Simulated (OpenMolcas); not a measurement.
# TM/def-SVP (RICD fitting, C-PCM dichloroethane) run of AlH2O2F (SMILES [OH][Al]([OH])[F])

Aim: the vertical ionisation energy of AlH2O2F at TM/def-SVP (RICD fitting, C-PCM dichloroethane), from 2 runs. 

The calculation is run with OpenMolcas 26.06.

6 further runs of the same task are left out: 1 that didn't finish, 5 set aside as unsound or not needed.

**1. The structure to begin with**

AlH2O2F: 6 atoms, total charge 0, spin state singlet. As SMILES, `[OH][Al]([OH])[F]`. The coordinates come from a PBE0-D4/def2-TZVP relaxation. This is one conformer, not always the lowest.

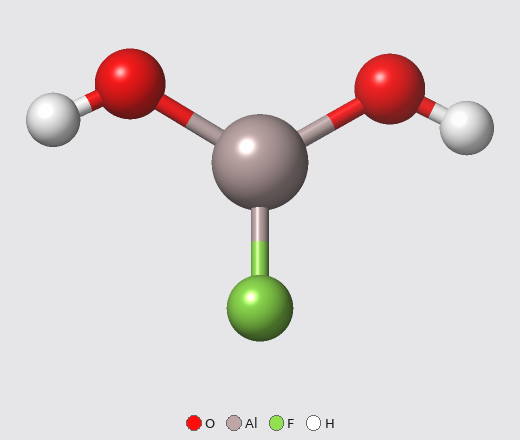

The structure, seen from a chosen angle (oxygen red, aluminium light grey, fluorine green, hydrogen white).

**2. Energy and forces at TM/def-SVP (RICD fitting, C-PCM dichloroethane)**

The input, struct.xyz:

```xyz
6

O     -0.572600     1.327600    -0.678800
Al    -0.045500    -0.145500    -0.067500
O      1.058000    -0.139600     1.199000
F     -0.598500    -1.564400    -0.695900
H     -1.198300     1.397500    -1.397100
H      1.399100    -0.939600     1.594000
```

The input, test.inp:

```
* AlFH2O2 Kohn-Sham DFT

&gateway
 coord=struct.xyz
 basis=def-SVP
 group=NoSym
 ricd
 rf-input
 PCM-Model
 Solvent=dichloroethane
 Conductor
 End of RF-Input

&seward

&scf
 ksdft=2
 1.0 MGGA_X_TM
 1.0 MGGA_C_TM
 prorbitals=1 1

&alaska
```

The run is started by

```sh
$ export MOLCAS_MEM=1860
$ pymolcas test.inp > test.log
```

Standard output:

```text
--- Start Module: gateway ---
[...]
--- Stop Module: gateway /rc=_RC_ALL_IS_WELL_ ---
[...]
      Basis functions           70
[...]
--- Start Module: scf ---
[...]
       Convergence after  11 Iterations
[...]
::    Total KS-DFT energy                            -493.6583778657
[...]
      Total spin, S                                     0.0000000000
[...]
      Total electronic charge=   40.000000
      Total            charge=   -0.000000
[...]
      Dipole Moment (debye):
      Origin of the operator (angstrom)=   -0.0579   -0.1773   -0.0816
                   X= -3.7225E-01               Y= -9.5336E-01               Z= -4.2415E-01           Total=  1.1079E+00
      Quadrupole Moment (debye*angstrom):
[...]
--- Stop Module: scf /rc=_RC_ALL_IS_WELL_ ---
[...]
--- Start Module: alaska ---
[...]
 *              Molecular gradients               *
 **************************************************
  Irreducible representation: a
 ------------------------------------------------------------------------------------------
                              X                       Y                       Z
 ------------------------------------------------------------------------------------------
  O1               -8.74664955860460E-03   -1.76461176851195E-02   -1.10298045820318E-02
  AL2              -1.24914065567527E-04    1.47070341109279E-04   -5.78726953704090E-04
  O3               -5.98085127413661E-03   -2.13025020841808E-02   -5.96038019591560E-03
  F4                8.41581542387093E-03    2.19300242256217E-02    1.01543108927107E-02
  H5                1.33924581893261E-02   -8.72351153236139E-04    1.58288857129563E-02
  H6               -6.95585871483173E-03    1.77438763559126E-02   -8.41428487391660E-03
 ------------------------------------------------------------------------------------------
--- Stop Module: alaska /rc=_RC_ALL_IS_WELL_ ---
[...]
```

Wall time 7.5 s (1 thread of Arm Neoverse V2, shared host); peak memory 0.25 GiB.

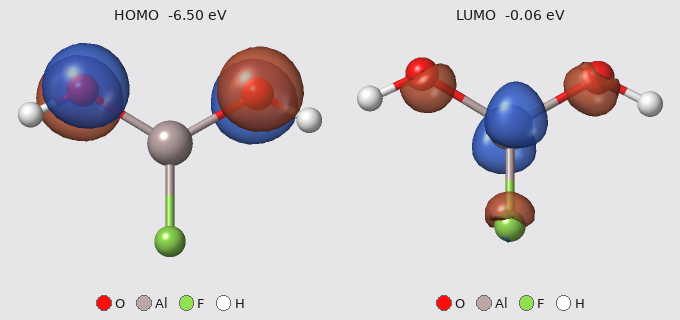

Frontier orbitals of this run, surfaces at ±0.2 Å^-3/2.

**3. The doublet cation, same level**

struct.xyz is that of step 2.

The input, test.inp:

```
&GATEWAY
  Coord = struct.xyz
  Basis = def-SVP
  Group = NoSym
  RICD
  RF-Input
  PCM-Model
  Solvent=dichloroethane
  Conductor
  End of RF-Input

&SEWARD

&SCF
  UHF
  Charge = 1
  Spin = 2
  KSDFT = 2
  1.0 MGGA_X_TM
  1.0 MGGA_C_TM
  PrOrbitals = 1 1

&ALASKA
```

The run is started by

```sh
$ export MOLCAS_MEM=1860
$ pymolcas test.inp > test.log
```

Standard output:

```text
--- Start Module: gateway ---
[...]
--- Stop Module: gateway /rc=_RC_ALL_IS_WELL_ ---
[...]
      Basis functions           70
[...]
--- Start Module: scf ---
[...]
       Convergence after  30 Iterations
[...]
::    Total KS-DFT energy                            -493.3742078989
[...]
      Total spin, S                                     0.5026536787
[...]
      Total electronic charge=   39.000000
      Total            charge=    1.000000
[...]
      Dipole Moment (debye):
      Origin of the operator (angstrom)=   -0.0579   -0.1773   -0.0816
                   X=  6.5188E-01               Y=  1.6556E+00               Z=  7.3938E-01           Total=  1.9269E+00
      Center of Charge (angstrom)
[...]
--- Stop Module: scf /rc=_RC_ALL_IS_WELL_ ---
[...]
--- Start Module: alaska ---
[...]
 *              Molecular gradients               *
 **************************************************
  Irreducible representation: a
 ------------------------------------------------------------------------------------------
                              X                       Y                       Z
 ------------------------------------------------------------------------------------------
  O1               -6.37552275261009E-02   -4.83586129183369E-02   -7.39774872305434E-02
  AL2               1.70061362399974E-02    4.33233607328731E-02    1.85935473651319E-02
  O3                2.17367254403555E-03   -1.09718263255675E-01    4.24026259955568E-03
  F4                9.48615419965648E-03    2.44001092681074E-02    1.12370125990635E-02
  H5                8.13678894775585E-02   -1.24492763170695E-02    9.39794052027905E-02
  H6               -4.62786249350455E-02    1.02802682490116E-01   -5.40727405360424E-02
 ------------------------------------------------------------------------------------------
--- Stop Module: alaska /rc=_RC_ALL_IS_WELL_ ---
[...]
```

Run time: 20 s. Hardware: 1 thread of Arm Neoverse V2, shared host; peak memory 0.25 GiB.

**4. Outcome**

Level: TM/def-SVP (RICD fitting, C-PCM dichloroethane).

| quantity | value |
| --- | --- |
| singlet AlH2O2F: total energy | -493.65838 Eh |
| singlet AlH2O2F: dipole moment | 1.11 D |
| singlet AlH2O2F: HOMO energy | -6.49 eV |
| singlet AlH2O2F: LUMO energy | -0.06 eV |
| singlet AlH2O2F: HOMO–LUMO gap | 6.44 eV |
| singlet AlH2O2F: largest force on an atom | 1.316 eV/Å |
| doublet cation: total energy | -493.37421 Eh |
| doublet cation: HOMO energy (highest over α and β) | -9.24 eV |
| doublet cation: LUMO energy (lowest over α and β) | -8.97 eV |
| doublet cation: ⟨S²⟩ | 0.755 |
| doublet cation: largest force on an atom | 6.430 eV/Å |
| vertical ionisation energy (to the doublet cation) | 7.733 eV |

What this shows: The vertical ionisation energy comes to 7.73 eV (746 kJ/mol). The largest force (singlet AlH2O2F) is 1.32 eV/Å: the shape isn't a stationary point for this species at this level. The continuum is in equilibrium with both charges, so this lies below a true vertical value in solution, where the slow polarisation stays frozen. −ε(HOMO) before ionisation, 6.49 eV, is 1.24 eV below this ionisation energy. Mulliken charges (doublet cation) run from -0.39 on F4 to +1.23 on Al2; they depend strongly on the basis.
